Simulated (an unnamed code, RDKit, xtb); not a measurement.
# C4H10S2Si: ranking a sample of isomers

A sample of isomers of C4H10S2Si is drawn. Aim: find which of them has the lowest free energy at 298.15 K, then its properties. The sample is small against all isomers, and the most stable one of this formula need not be in it.

The funnel: GFN2-xTB relaxations, single points with a density functional, relaxations at PBE0-D3(BJ)/def2-SVP, harmonic vibrations (at GFN2-xTB), and a last energy at a higher level. All values are calculated.

### 1 Possible bonding patterns

Isomers were taken from a list of plausible structures; this is a sample, not all of them. That gives 12 candidates.

| label | SMILES | spin |
| --- | --- | --- |
| c085 | [SiH3][C@@H]1CCSCS1 | singlet |
| c223 | CS[Si@@H]1CCCS1 | singlet |
| c476 | CS[C@@H]1CC[Si@H]1S | singlet |
| c485 | CC[C@@H]1CS[SiH2]S1 | singlet |
| c543 | CC[SiH]1SCCS1 | singlet |
| c582 | CCS[C@@H]1C[SiH2]S1 | singlet |
| c732 | C=CSCS[SiH2]C | singlet |
| c755 | C[C@@H]1C[SiH2]CSS1 | singlet |
| c760 | C[Si]1(C)SCCS1 | singlet |
| c770 | CC(=S)CCS[SiH3] | singlet |
| c799 | CSSC1C[SiH2]C1 | singlet |
| c816 | [SiH3]C[C@@H]1CSCS1 | singlet |

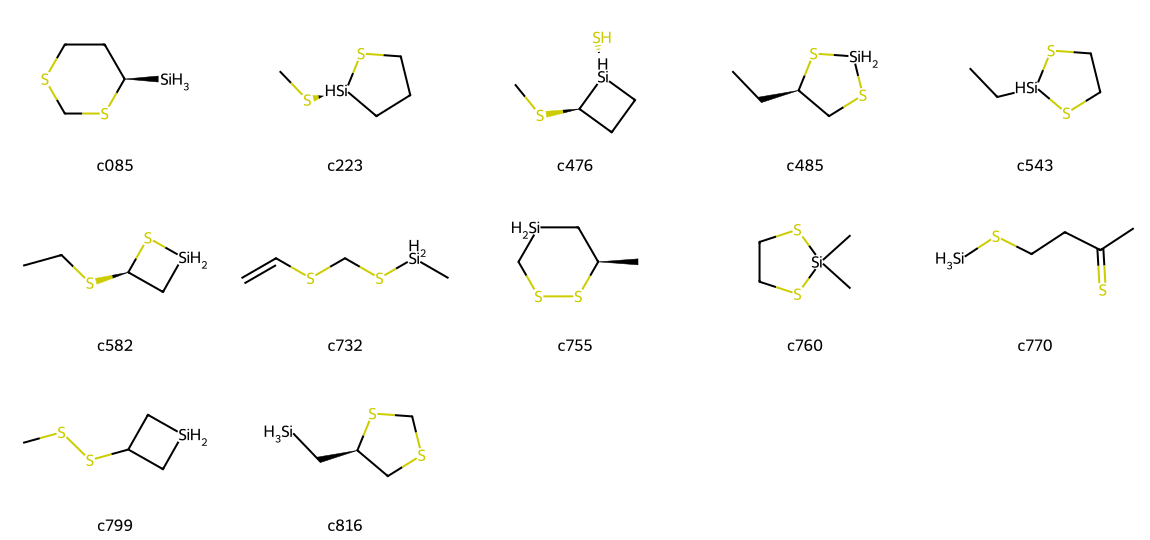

Structural formulas of the candidates.

Candidates are built by distance geometry, with a force field where one applies, in up to four conformers (letters a to d).

### 2 Cheap relaxation of all starts

All 39 starts are relaxed the same way. One of them, c770a (taken from a list of plausible isomers, embedded by distance geometry and MMFF94), in full:

File start.xyz:

```xyz
17
c770a
C      1.794397    -2.333236    -0.255155
C      2.353112    -1.076731     0.486815
C      1.757042    -0.690082     1.844340
C      0.558607     0.264392     1.704809
S      3.559215    -0.107155    -0.205012
S     -0.939544    -0.593460     1.176806
Si    -2.393057     0.995647     1.161590
H      1.011755    -1.970215    -0.884959
H      1.419231    -3.036498     0.444969
H      2.564290    -2.735681    -0.881445
H      2.533012    -0.228484     2.433943
H      1.454533    -1.655580     2.392997
H      0.807108     1.055710     1.060747
H      0.391934     0.716839     2.725037
H     -1.913842     2.041350     0.162281
H     -2.436526     1.604023     2.517566
H     -3.710827     0.471703     0.720057
```

The run is started by

```console
$ xtb start.xyz --gfn 2 --opt
```

The program printed (excerpt; [...] marks lines left out):

```text
* xtb version 6.7.1
[...]
          :  # basis functions                  56          :
[...]
          :  # electrons                        42          :
[...]
          :  Hamiltonian                  GFN2-xTB          :
[...]
          :  net charge                          0          :
          :  unpaired electrons                  0          :
[...]
   *** convergence criteria satisfied after 14 iterations ***
[...]
   *** GEOMETRY OPTIMIZATION CONVERGED AFTER 72 ITERATIONS ***
[...]
   *** convergence criteria satisfied after 3 iterations ***
[...]
         ::                     SUMMARY                     ::
         :::::::::::::::::::::::::::::::::::::::::::::::::::::
         :: total energy             -21.893124819522 Eh    ::
         :: gradient norm              0.000534431864 Eh/a0 ::
         :: HOMO-LUMO gap              1.625476574778 eV    ::
         ::.................................................::
         :: SCC energy               -22.130703580356 Eh    ::
         :: -> isotropic ES            0.026173845444 Eh    ::
         :: -> anisotropic ES          0.000540732043 Eh    ::
         :: -> anisotropic XC          0.012706040312 Eh    ::
         :: -> dispersion             -0.016022950773 Eh    ::
         :: repulsion energy           0.237578760833 Eh    ::
         :: add. restraining           0.000000000000 Eh    ::
         :: total charge               0.000000000000 e     ::
         :::::::::::::::::::::::::::::::::::::::::::::::::::::
[...]
        21        2.0000           -0.3585451              -9.7565 (HOMO)
        22                         -0.2988099              -8.1310 (LUMO)
[...]
     #   Z          covCN         q      C6AA      α(0)
     1   6          3.803    -0.116    22.712     6.785
     2   6          2.935     0.106    25.664     8.308
     3   6          3.880    -0.064    21.669     6.618
     4   6          3.796     0.011    20.405     6.432
     5  16          1.080    -0.278   151.112    20.789
     6  16          1.867    -0.357   156.710    21.070
     7  14          3.637     0.484    98.031    18.990
     8   1          0.924     0.080     1.982     2.202
     9   1          0.924     0.070     2.090     2.261
    10   1          0.925     0.065     2.143     2.289
    11   1          0.924     0.066     2.134     2.285
    12   1          0.924     0.059     2.212     2.326
    13   1          0.925     0.043     2.408     2.427
    14   1          0.925     0.057     2.237     2.339
[...]
     #   Z sym  total        # sym  WBO       # sym  WBO       # sym  WBO
 ---------------------------------------------------------------------------
     1   6      3.994 --     2      1.067    10      0.983     9      0.947
                             8      0.943
     2   6      3.958 --     5      1.796     1      1.067     3      1.037
     3   6      3.995 --     2      1.037     4      0.979    12      0.970
                            11      0.954
     4   6      3.980 --     6      0.990     3      0.979    13      0.978
                            14      0.972
     5  16      1.990 --     2      1.796
     6  16      2.115 --     4      0.990     7      0.964
     7  14      3.675 --     6      0.964    17      0.897    15      0.894
                            16      0.893
     8   1      0.994 --     1      0.943
     9   1      0.995 --     1      0.947
[...]
molecular dipole:
                 x           y           z       tot (Debye)
 q only:       -0.358      -0.323       0.046
   full:       -0.241      -0.225       0.129       0.900
molecular quadrupole (traceless):
[...]
          | TOTAL ENERGY              -21.893124819522 Eh   |
          | GRADIENT NORM               0.000534431864 Eh/α |
          | HOMO-LUMO GAP               1.625476574778 eV   |
           -------------------------------------------------
[...]
```

### 3 What the search left

39 of the 39 relaxations converged; 1 ended on a minimum already found. 38 distinct structures remain, the lowest 22 here:

| label | start | SMILES after | spin | energy (kcal/mol) |
| --- | --- | --- | --- | --- |
| c485c | drawn | CC[C@@H]1CS[SiH2]S1 | singlet | 0.0 |
| c485a | drawn | CC[C@@H]1CS[SiH2]S1 | singlet | 1.0 |
| c485b | drawn | CC[C@@H]1CS[SiH2]S1 | singlet | 1.2 |
| c485d | drawn | CC[C@@H]1CS[SiH2]S1 | singlet | 1.6 |
| c543a | drawn | CC[SiH]1SCCS1 | singlet | 10.0 |
| c543b | drawn | CC[SiH]1SCCS1 | singlet | 10.8 |
| c223b | drawn | CS[Si@@H]1CCCS1 | singlet | 11.1 |
| c223a | drawn | CS[Si@@H]1CCCS1 | singlet | 11.1 |
| c223c | drawn | CS[Si@@H]1CCCS1 | singlet | 12.1 |
| c223d | drawn | CS[Si@@H]1CCCS1 | singlet | 12.2 |
| c760a | drawn | C[Si]1(C)SCCS1 | singlet | 16.1 |
| c755a | drawn | C[C@@H]1C[SiH2]CSS1 | singlet | 31.7 |
| c755b | drawn | C[C@@H]1C[SiH2]CSS1 | singlet | 32.9 |
| c770a | drawn | CC(=S)CCS[SiH3] | singlet | 34.3 |
| c770c | drawn | CC(=S)CCS[SiH3] | singlet | 34.6 |
| c582a | drawn | CCS[C@@H]1C[SiH2]S1 | singlet | 35.5 |
| c582c | drawn | CCS[C@@H]1C[SiH2]S1 | singlet | 35.8 |
| c770d | drawn | CC(=S)CCS[SiH3] | singlet | 35.9 |
| c770b | drawn | CC(=S)CCS[SiH3] | singlet | 37.1 |
| c582d | drawn | CCS[C@@H]1C[SiH2]S1 | singlet | 38.3 |
| c582b | drawn | CCS[C@@H]1C[SiH2]S1 | singlet | 39.3 |
| c816c | drawn | [SiH3]C[C@@H]1CSCS1 | singlet | 44.0 |

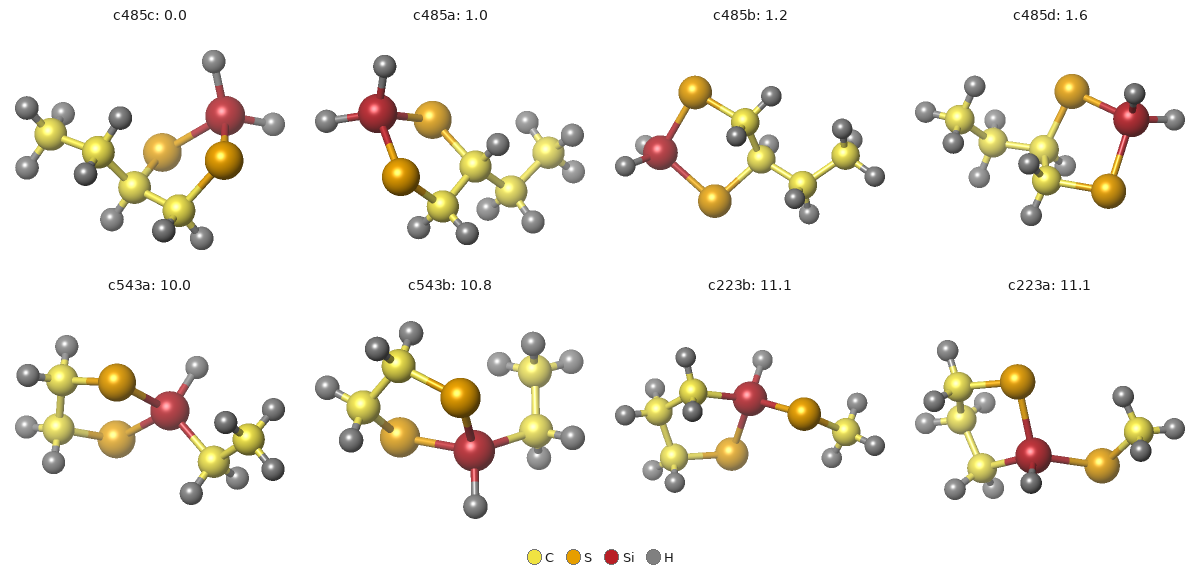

The 8 lowest minima that did not fall apart, with their GFN2-xTB energies in kcal/mol.

### 4 Second filter: single points

A choice of the minima (the low ones first, few conformers of a pattern, up to a cap) and the lowest that fell apart get a single point at r2SCAN-D4/def2-SVP on the tight-binding geometry, and one at HF/STO-3G for comparison. The lowest singlets are also tried as triplets at the same geometry (label ending in t). Within 30 kcal/mol but not screened, among others: c485b, c485d, c223c, c223d. The first, c485c:

File input.yaml:

```yaml
crystal:
  periodic: [false, false, false]
  atoms:
    - {symbol: C, position_ang: [1.547757, -2.456276, 0.334522]}
    - {symbol: C, position_ang: [1.144079, -1.198319, -0.421028]}
    - {symbol: C, position_ang: [-0.189814, -1.358853, -1.141737]}
    - {symbol: C, position_ang: [-0.536432, -0.175873, -2.025959]}
    - {symbol: S, position_ang: [-0.798530, 1.355469, -1.062915]}
    - {symbol: S, position_ang: [-1.565778, -1.642603, 0.045139]}
    - {symbol: Si, position_ang: [-1.899692, 0.416688, 0.516971]}
    - {symbol: H, position_ang: [1.683905, -3.287478, -0.353976]}
    - {symbol: H, position_ang: [2.479949, -2.292479, 0.868727]}
    - {symbol: H, position_ang: [0.778447, -2.730128, 1.052447]}
    - {symbol: H, position_ang: [1.079732, -0.355730, 0.272249]}
    - {symbol: H, position_ang: [1.906057, -0.957690, -1.167669]}
    - {symbol: H, position_ang: [-0.170245, -2.263027, -1.757502]}
    - {symbol: H, position_ang: [0.276134, 0.038667, -2.719863]}
    - {symbol: H, position_ang: [-1.447803, -0.369065, -2.592808]}
    - {symbol: H, position_ang: [-1.291757, 0.791629, 1.781087]}
    - {symbol: H, position_ang: [-3.322564, 0.676494, 0.408142]}
basis:
  gaussian: {orbitals: def2-SVP}
hamiltonian: {xc: r2scan, dispersion: d4}
scf: {lower_state_search: off}
```

The run is started by

```console
$ dft run input.yaml --threads 4 --pin off --max-ram 7830MiB --events-out events.jsonl --progress --plain --runs-dir runs
```

The program printed (excerpt; [...] marks lines left out):

```text
Warning: RAYON_NUM_THREADS=4 ignored (pool sized by the plan → 4); use --threads N
Functional definition: r2SCAN
  name "r2SCAN"
[...]
1818 factors; their error is unknown
[...]
mean field -33843.98380188 eV, -1243.7434644430 hartree, gradient 3.8e-6 eV, S^2 0.000000; 0 other end points of the search recorded, 0 dependent functions left out
reference -33843.98381356 eV, -1243.7434648723 hartree; 40, 40 occupied and 120, 120 virtual orbitals, 1818 factors
Total energy: -33844.13012201 eV, -1243.7488416084 hartree
Checks for a lower state left out: stability, starts, cluster_reference, orbital_swaps, neighbouring_geometries, increment
```

Wall time 2.9 s (4 threads of Arm Neoverse V1, shared host); peak memory 0.24 GiB.

Relative energies in kcal/mol, each column from its lowest structure that stays in one piece:

```
 label               SMILES     spin  GFN2-xTB  HF/STO-3G  r2SCAN-D4/def2-SVP
 c760a       C[Si]1(C)SCCS1  singlet      16.1        0.0                 0.0
 c543b        CC[SiH]1SCCS1  singlet      10.8       12.0                12.4
 c543a        CC[SiH]1SCCS1  singlet      10.0       12.3                13.9
 c223b      CS[Si@@H]1CCCS1  singlet      11.1       13.3                15.1
 c223a      CS[Si@@H]1CCCS1  singlet      11.1       13.5                15.7
 c485c  CC[C@@H]1CS[SiH2]S1  singlet       0.0       20.7                20.0
 c485a  CC[C@@H]1CS[SiH2]S1  singlet       1.0       20.9                20.7
c760at       C[Si]1(C)SCCS1  triplet         –          –               115.6
c543bt        CC[SiH]1SCCS1  triplet         –          –               127.0
```

Measured from c760a, GFN2-xTB misplaces c485c by 36 kcal/mol against r2SCAN-D4/def2-SVP, so minima dropped on its energies alone could hide the lowest isomer.

### 5 Refinement at PBE0-D3(BJ)/def2-SVP

3 candidates are relaxed at PBE0-D3(BJ)/def2-SVP (chosen among the lowest in one piece, one conformer a pattern). The first, c760a:

File input.yaml:

```yaml
crystal:
  periodic: [false, false, false]
  atoms:
    - {symbol: C, position_ang: [2.088394, -0.727933, -0.822225]}
    - {symbol: C, position_ang: [-1.021399, -1.220413, -0.436743]}
    - {symbol: C, position_ang: [0.808895, 1.844899, 2.166085]}
    - {symbol: C, position_ang: [0.335238, 0.668778, 2.987648]}
    - {symbol: S, position_ang: [0.178847, 1.748356, 0.456926]}
    - {symbol: S, position_ang: [0.942837, -0.905012, 2.294417]}
    - {symbol: Si, position_ang: [0.545411, -0.377530, 0.228014]}
    - {symbol: H, position_ang: [1.938806, -0.385785, -1.841133]}
    - {symbol: H, position_ang: [2.290898, -1.793720, -0.852422]}
    - {symbol: H, position_ang: [2.972350, -0.233007, -0.428670]}
    - {symbol: H, position_ang: [-1.228735, -0.886920, -1.448272]}
    - {symbol: H, position_ang: [-1.894511, -0.998945, 0.171481]}
    - {symbol: H, position_ang: [-0.893084, -2.297928, -0.458021]}
    - {symbol: H, position_ang: [1.897821, 1.881082, 2.124791]}
    - {symbol: H, position_ang: [0.431395, 2.780247, 2.578716]}
    - {symbol: H, position_ang: [-0.753830, 0.627178, 3.021562]}
    - {symbol: H, position_ang: [0.726048, 0.726596, 4.003265]}
basis:
  gaussian:
    orbitals: def2-SVP
total_charge: 0
hamiltonian:
  xc: {name: PBE0}
  dispersion: d3bj
scf:
  lower_state_search: "off"
relax:
  f_tol: 0.006
```

The run is started by

```console
$ dft run input.yaml --threads 4 --pin off --max-ram 7830MiB --events-out events.jsonl --progress --plain --runs-dir runs
```

The program printed (excerpt; [...] marks lines left out):

```text
Warning: RAYON_NUM_THREADS=4 ignored (pool sized by the plan → 4); use --threads N
[...]
Functional definition: PBE0
  name "PBE0"
[...]
1726 factors; integrals over basis functions are off by at most 3.8e-4 eV
[...]
mean field -33833.64297186 eV, -1243.3634459490 hartree, gradient 2.6e-6 eV, S^2 0.000000; 0 other end points of the search recorded, 0 dependent functions left out
[...]
reference -33833.64300447 eV, -1243.3634471475 hartree; 40, 40 occupied and 120, 120 virtual orbitals, 1726 factors
relax step   1: F+E_penalty+E_count = -33834.14576830 eV  Δ(F+E_penalty+E_count) = +0.000e0 eV  max|allowed force component| = 7.792e-1 eV/Å  Δτ_max = 0.0000 Å  (14 SCF iters, accepted)
[...]
relax step   5: F+E_penalty+E_count = -33834.22007690 eV  Δ(F+E_penalty+E_count) = -2.312e-4 eV  max|allowed force component| = 7.189e-3 eV/Å  Δτ_max = 0.0094 Å  (12 SCF iters, accepted)
[...]
Atom 8 at     2.251066    -1.853236    -0.804498 Å, force     0.000059    -0.000667     0.000686 eV/Å
Atom 9 at     2.930648    -0.243247    -0.436944 Å, force     0.000125    -0.000845    -0.000129 eV/Å
Atom 10 at    -1.197069    -0.814547    -1.484364 Å, force    -0.000224     0.000768    -0.000430 eV/Å
Atom 11 at    -1.851276    -1.018718     0.164613 Å, force     0.000048     0.000023    -0.000710 eV/Å
Atom 12 at    -0.824325    -2.291776    -0.557820 Å, force     0.000137     0.000712    -0.000919 eV/Å
Atom 13 at     1.886469     1.948558     2.162225 Å, force     0.000704     0.000341    -0.000324 eV/Å
Atom 14 at     0.372977     2.796177     2.584084 Å, force    -0.000428    -0.000237     0.000415 eV/Å
Atom 15 at    -0.740652     0.642861     3.100121 Å, force    -0.000748    -0.000246     0.000170 eV/Å
Atom 16 at     0.787641     0.728408     4.018781 Å, force     0.000411     0.000432    -0.000010 eV/Å
Dipole moment:    -0.000269     0.014184     0.020798 e Å
Checks for a lower state left out: stability, starts, cluster_reference, orbital_swaps, neighbouring_geometries, increment
```

Run time: 18 s. Hardware: 4 threads of Arm Neoverse V1, shared host; peak memory 0.46 GiB.

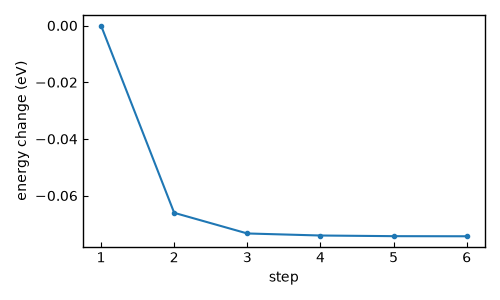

Energy along the run, all evaluated steps.

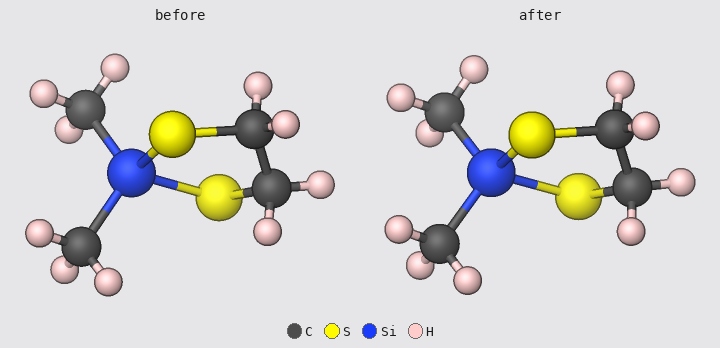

Before and after, at one scale.

After the run. Some bond lengths: C3–C4 1.515 Å, C3–S5 1.831 Å, C4–S6 1.831 Å, C1–Si7 1.871 Å, C2–Si7 1.871 Å, S5–Si7 2.162 Å, S6–Si7 2.162 Å, C1–H8 1.101 Å, C1–H9 1.102 Å, C1–H10 1.099 Å, C2–H11 1.102 Å, C2–H12 1.099 Å, C2–H13 1.101 Å, C3–H14 1.101 Å, C3–H15 1.101 Å, C4–H16 1.101 Å. Some angles: C3–C4–S6 111.3°, C4–C3–S5 111.3°, C3–S5–Si7 96.0°, C4–S6–Si7 96.0°, C1–Si7–C2 110.4°, C1–Si7–S5 114.1°, C1–Si7–S6 109.2°, C2–Si7–S5 109.2°, C2–Si7–S6 114.0°, S5–Si7–S6 99.7°.

### 6 After refinement

| label | spin | r2SCAN-D4/def2-SVP (kcal/mol) | PBE0-D3(BJ)/def2-SVP, relaxed (kcal/mol) | time |
| --- | --- | --- | --- | --- |
| c760a | singlet | 0.0 | 0.0 | 18 s |
| c543b | singlet | 12.4 | 11.4 | 37 s |
| c223b | singlet | 15.1 | 13.9 | 42 s |

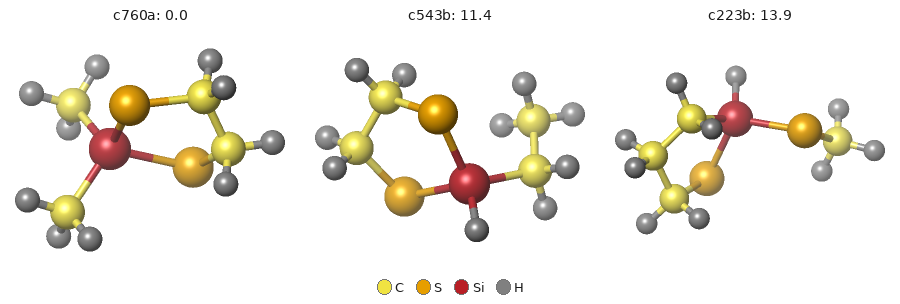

The relaxed structures, with energies at PBE0-D3(BJ)/def2-SVP in kcal/mol.

### 7 Are they minima? Harmonic frequencies

The lowest few in one piece go on as finalists. In this search the thermal terms come from GFN2-xTB at its own nearest minimum. The first, c760a:

File start.xyz:

```xyz
17
c760a
C      2.044489    -0.770869    -0.817641
C     -0.978078    -1.204121    -0.477066
C      0.789428     1.862190     2.175006
C      0.355501     0.673508     3.007175
S      0.161777     1.738412     0.459432
S      0.956313    -0.898657     2.286202
Si     0.544445    -0.376681     0.229340
H      1.876027    -0.468318    -1.863227
H      2.251066    -1.853236    -0.804498
H      2.930648    -0.243247    -0.436944
H     -1.197069    -0.814547    -1.484364
H     -1.851276    -1.018718     0.164613
H     -0.824325    -2.291776    -0.557820
H      1.886469     1.948558     2.162225
H      0.372977     2.796177     2.584084
H     -0.740652     0.642861     3.100121
H      0.787641     0.728408     4.018781
```

The run is started by

```console
$ xtb start.xyz --gfn 2 --ohess tight
```

The program printed (excerpt; [...] marks lines left out):

```text
* xtb version 6.7.1
[...]
          :  # basis functions                  56          :
[...]
          :  # electrons                        42          :
[...]
          :  Hamiltonian                  GFN2-xTB          :
[...]
          :  net charge                          0          :
          :  unpaired electrons                  0          :
[...]
   *** convergence criteria satisfied after 13 iterations ***
[...]
   *** GEOMETRY OPTIMIZATION CONVERGED AFTER 9 ITERATIONS ***
[...]
   *** convergence criteria satisfied after 3 iterations ***
[...]
         ::                     SUMMARY                     ::
         :::::::::::::::::::::::::::::::::::::::::::::::::::::
         :: total energy             -21.922228808367 Eh    ::
         :: gradient norm              0.000114600970 Eh/a0 ::
         :: HOMO-LUMO gap              4.038604355475 eV    ::
         ::.................................................::
         :: SCC energy               -22.161298048647 Eh    ::
         :: -> isotropic ES            0.031485656227 Eh    ::
         :: -> anisotropic ES          0.002366226569 Eh    ::
         :: -> anisotropic XC          0.011171101060 Eh    ::
         :: -> dispersion             -0.015048290245 Eh    ::
         :: repulsion energy           0.239069240280 Eh    ::
         :: add. restraining           0.000000000000 Eh    ::
         :: total charge              -0.000000000000 e     ::
         :::::::::::::::::::::::::::::::::::::::::::::::::::::
[...]
        21        2.0000           -0.3700357             -10.0692 (HOMO)
        22                         -0.2216196              -6.0306 (LUMO)
[...]
molecular dipole:
                 x           y           z       tot (Debye)
 q only:       -0.005      -0.266      -0.382
   full:       -0.003      -0.142      -0.203       0.630
molecular quadrupole (traceless):
[...]
          | TOTAL ENERGY              -21.922228808387 Eh   |
          | TOTAL ENTHALPY            -21.778559696239 Eh   |
          | TOTAL FREE ENERGY         -21.825814754302 Eh   |
          | GRADIENT NORM               0.000114407473 Eh/α |
[...]
```

### 8 Thermal terms of the finalists

As xtb prints them, at 298.15 K, with its own treatment of low modes:

| label | SMILES | spin | lowest mode (cm⁻¹) | zero-point (kcal/mol) | G − E (kcal/mol) |
| --- | --- | --- | --- | --- | --- |
| c760a | C[Si]1(C)SCCS1 | singlet | 51 | 83.0 | 60.5 |
| c543b | CC[SiH]1SCCS1 | singlet | 46 | 83.1 | 60.9 |
| c223b | CS[Si@@H]1CCCS1 | singlet | 42 | 82.9 | 60.6 |

[end of part 1 of 2]
